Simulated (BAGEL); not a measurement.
**HF/STO-3G (density fitting with cc-pvqz-jkfit) run of C2H7Ga (SMILES [CH3][GaH][CH3])**

What is the energy change on altering one bond length of C2H7Ga at HF/STO-3G (density fitting with cc-pvqz-jkfit)? 

The calculation is run with BAGEL 1.2.2.

7 further runs of the same task are left out: 4 that didn't finish, 3 set aside as unsound or not needed.

## 1. Starting point

C2H7Ga has 10 atoms, charge 0, and is taken as a singlet. SMILES: `[CH3][GaH][CH3]`. The shape is that of a PBE0-D4/def2-TZVP optimisation.

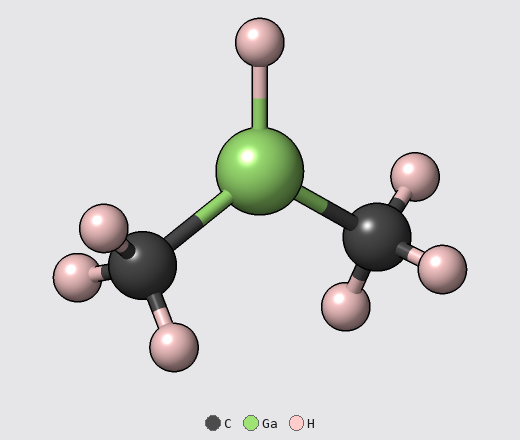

The structure, seen from a chosen angle (carbon dark grey, gallium green, hydrogen pink).

## 2. A single-point energy at HF/STO-3G (density fitting with cc-pvqz-jkfit)

input.json reads:

```json
{ "bagel" : [

{
  "title" : "molecule",
  "basis" : "sto-3g",
  "df_basis" : "cc-pvqz-jkfit",
  "angstrom" : "true",
  "geometry" : [
    { "atom" : "C", "xyz" : [   -1.063400,    1.142800,   -0.711800 ] },
    { "atom" : "Ga", "xyz" : [    0.649000,    0.266100,   -0.281300 ] },
    { "atom" : "C", "xyz" : [    0.681500,   -1.321500,    0.886900 ] },
    { "atom" : "H", "xyz" : [   -1.533700,    0.614200,   -1.548200 ] },
    { "atom" : "H", "xyz" : [   -0.935400,    2.183800,   -1.011500 ] },
    { "atom" : "H", "xyz" : [   -1.759700,    1.095200,    0.128600 ] },
    { "atom" : "H", "xyz" : [    1.997300,    0.836500,   -0.872600 ] },
    { "atom" : "H", "xyz" : [    0.687700,   -0.994000,    1.932300 ] },
    { "atom" : "H", "xyz" : [    1.569300,   -1.935900,    0.730500 ] },
    { "atom" : "H", "xyz" : [   -0.209600,   -1.938300,    0.750100 ] }
  ]
},
{ "title" : "hf" },
{ "title" : "print", "file" : "orbitals.molden", "orbitals" : "true" }

]}
```

Started as:

```console
BAGEL_NUM_THREADS=1 BAGEL input.json > input.out
```

The log of the run:

```text
* using 1 threads per process

  ===============================================================
  ===============================================================

  *** Geometry ***

  { "atom" : "C", "xyz" : [     -2.009535,      2.159579,     -1.345107 ] },
  { "atom" : "Ga", "xyz" : [      1.226432,      0.502856,     -0.531580 ] },
  { "atom" : "C", "xyz" : [      1.287848,     -2.497273,      1.675998 ] },
  { "atom" : "H", "xyz" : [     -2.898273,      1.160670,     -2.925674 ] },
  { "atom" : "H", "xyz" : [     -1.767650,      4.126784,     -1.911458 ] },
  { "atom" : "H", "xyz" : [     -3.325351,      2.069628,      0.243019 ] },
  { "atom" : "H", "xyz" : [      3.774350,      1.580756,     -1.648975 ] },
  { "atom" : "H", "xyz" : [      1.299565,     -1.878388,      3.651518 ] },
  { "atom" : "H", "xyz" : [      2.965547,     -3.658321,      1.380445 ] },
  { "atom" : "H", "xyz" : [     -0.396087,     -3.662856,      1.417484 ] },

  Number of auxiliary basis functions:      787

  Since a DF basis is specified, we compute 2- and 3-index integrals:
    o Being stored without compression. Storage requirement is 0.008 GB

  Number of basis functions:       35
  Number of electrons      :       50

    * METHOD: MOLECULE                             0.78

  *** RHF ***

  === Nuclear Repulsion ===
   182.3231572599

      * DIIS with orbital gradients will be used.

  === RHF iteration (sto-3g) ===
      0      -1979.72533797          0.00587978           0.06
      1      -1979.75044508          0.00164208           0.05
      2      -1979.75254736          0.00018746           0.05
      3      -1979.75259094          0.00011863           0.05
      4      -1979.75261205          0.00009564           0.05
      5      -1979.75263939          0.00007410           0.05
      6      -1979.75266981          0.00004424           0.05
      7      -1979.75268362          0.00001123           0.05
      8      -1979.75268406          0.00000508           0.05
      9      -1979.75268410          0.00000451           0.05
     10      -1979.75268415          0.00000421           0.05
     11      -1979.75268428          0.00000354           0.05
     12      -1979.75268450          0.00000178           0.05
     13      -1979.75268456          0.00000077           0.05
     14      -1979.75268456          0.00000034           0.06
     15      -1979.75268456          0.00000023           0.06
     16      -1979.75268456          0.00000017           0.05
     17      -1979.75268456          0.00000007           0.06
     18      -1979.75268456          0.00000003           0.05
     19      -1979.75268456          0.00000002           0.05
     20      -1979.75268456          0.00000002           0.05
     21      -1979.75268456          0.00000002           0.05
     22      -1979.75268456          0.00000001           0.05
     23      -1979.75268456          0.00000001           0.05
    * SCF iteration converged.

    * Permanent dipole moment:
           (    0.023683,     0.010036,    -0.010675) a.u.

    * METHOD: HF                                   1.41

    * METHOD: PRINT                                0.00

  ===============================================================
```

Wall time 2.5 s (1 thread of Intel Xeon Platinum 8488C (Sapphire Rapids), shared host); peak memory 0.09 GiB.

## 3. The distorted shape, same level

input.json reads:

```json
{ "bagel": [

{
  "title": "molecule",
  "basis": "sto-3g",
  "df_basis": "cc-pvqz-jkfit",
  "angstrom": true,
  "geometry": [
    { "atom": "C", "xyz": [   -0.828242,    1.407109,   -0.293585 ] },
    { "atom": "Ga", "xyz": [    0.884158,    0.530409,    0.136915 ] },
    { "atom": "C", "xyz": [    0.916658,   -1.057191,    1.305115 ] },
    { "atom": "H", "xyz": [   -1.533700,    0.614200,   -1.548200 ] },
    { "atom": "H", "xyz": [   -0.700242,    2.448109,   -0.593285 ] },
    { "atom": "H", "xyz": [   -1.524542,    1.359509,    0.546815 ] },
    { "atom": "H", "xyz": [    2.232458,    1.100809,   -0.454385 ] },
    { "atom": "H", "xyz": [    0.922858,   -0.729691,    2.350515 ] },
    { "atom": "H", "xyz": [    1.804458,   -1.671591,    1.148715 ] },
    { "atom": "H", "xyz": [    0.025558,   -1.673991,    1.168315 ] }
  ]
},
{
  "title": "hf"
},
{
  "title": "print",
  "file": "orbitals.molden",
  "orbitals": true
}

]}
```

Started as:

```console
BAGEL_NUM_THREADS=1 BAGEL input.json > input.out
```

The log of the run:

```text
* using 1 threads per process

  ===============================================================
  ===============================================================

  *** Geometry ***

  { "atom" : "C", "xyz" : [     -1.565151,      2.659051,     -0.554795 ] },
  { "atom" : "Ga", "xyz" : [      1.670816,      1.002328,      0.258732 ] },
  { "atom" : "C", "xyz" : [      1.732233,     -1.997801,      2.466310 ] },
  { "atom" : "H", "xyz" : [     -2.898273,      1.160670,     -2.925674 ] },
  { "atom" : "H", "xyz" : [     -1.323266,      4.626256,     -1.121146 ] },
  { "atom" : "H", "xyz" : [     -2.880967,      2.569100,      1.033331 ] },
  { "atom" : "H", "xyz" : [      4.218734,      2.080228,     -0.858663 ] },
  { "atom" : "H", "xyz" : [      1.743949,     -1.378916,      4.441830 ] },
  { "atom" : "H", "xyz" : [      3.409931,     -3.158849,      2.170757 ] },
  { "atom" : "H", "xyz" : [      0.048298,     -3.163385,      2.207795 ] },

  Number of auxiliary basis functions:      787

  Since a DF basis is specified, we compute 2- and 3-index integrals:
    o Being stored without compression. Storage requirement is 0.008 GB

  Number of basis functions:       35
  Number of electrons      :       50

    * METHOD: MOLECULE                             0.76

  *** RHF ***

  === Nuclear Repulsion ===
   180.2610891645

      * DIIS with orbital gradients will be used.

  === RHF iteration (sto-3g) ===
      0      -1979.59863895          0.00655829           0.08
      1      -1979.62688315          0.00202239           0.07
      2      -1979.62952242          0.00066108           0.07
      3      -1979.62973447          0.00016603           0.07
      4      -1979.62977702          0.00010982           0.07
      5      -1979.62980678          0.00008772           0.07
      6      -1979.62983451          0.00006720           0.08
      7      -1979.62986609          0.00003349           0.08
      8      -1979.62987223          0.00001763           0.08
      9      -1979.62987324          0.00001474           0.07
     10      -1979.62987372          0.00001351           0.08
     11      -1979.62987470          0.00001100           0.07
     12      -1979.62987596          0.00000646           0.06
     13      -1979.62987633          0.00000418           0.06
     14      -1979.62987641          0.00000347           0.06
     15      -1979.62987645          0.00000294           0.05
     16      -1979.62987649          0.00000219           0.05
     17      -1979.62987653          0.00000137           0.05
     18      -1979.62987654          0.00000095           0.05
     19      -1979.62987654          0.00000079           0.06
     20      -1979.62987654          0.00000069           0.08
     21      -1979.62987654          0.00000057           0.09
     22      -1979.62987655          0.00000043           0.07
     23      -1979.62987655          0.00000033           0.08
     24      -1979.62987655          0.00000027           0.08
     25      -1979.62987655          0.00000023           0.07
     26      -1979.62987655          0.00000019           0.08
     27      -1979.62987655          0.00000012           0.08
     28      -1979.62987655          0.00000008           0.08
     29      -1979.62987655          0.00000007           0.08
     30      -1979.62987655          0.00000006           0.07
     31      -1979.62987655          0.00000005           0.07
     32      -1979.62987655          0.00000004           0.08
     33      -1979.62987655          0.00000003           0.08
     34      -1979.62987655          0.00000002           0.06
     35      -1979.62987655          0.00000002           0.07
     36      -1979.62987655          0.00000002           0.07
     37      -1979.62987655          0.00000001           0.08
     38      -1979.62987655          0.00000001           0.08
    * SCF iteration converged.

    * Permanent dipole moment:
           (   -0.015537,    -0.057517,    -0.099361) a.u.

    * METHOD: HF                                   2.98

    * METHOD: PRINT                                0.00

  ===============================================================
```

It took 4.2 s on 1 thread of Intel Xeon Platinum 8488C (Sapphire Rapids), shared host; peak memory 0.091 GiB.

## 4. Results

At HF/STO-3G (density fitting with cc-pvqz-jkfit):

```
                                                         quantity           value
                                        first shape: total energy  -1979.75268 Eh
                                       first shape: dipole moment          0.07 D
                                         first shape: HOMO energy        -6.77 eV
                                         first shape: LUMO energy         5.20 eV
                                       first shape: HOMO–LUMO gap        11.96 eV
                                    distorted shape: total energy  -1979.62988 Eh
                                   distorted shape: dipole moment          0.29 D
                                     distorted shape: HOMO energy        -6.86 eV
                                     distorted shape: LUMO energy         4.95 eV
                                   distorted shape: HOMO–LUMO gap        11.81 eV
energy change with the C1–H4 bond stretched from 1.096 to 1.643 Å        3.342 eV
```

What this shows: With the C1–H4 bond stretched from 1.096 to 1.643 Å the energy rises by 3.34 eV (322 kJ/mol). The first shape isn't relaxed at this level, so the change isn't measured from a minimum. The minimal basis adds a large error of its own.
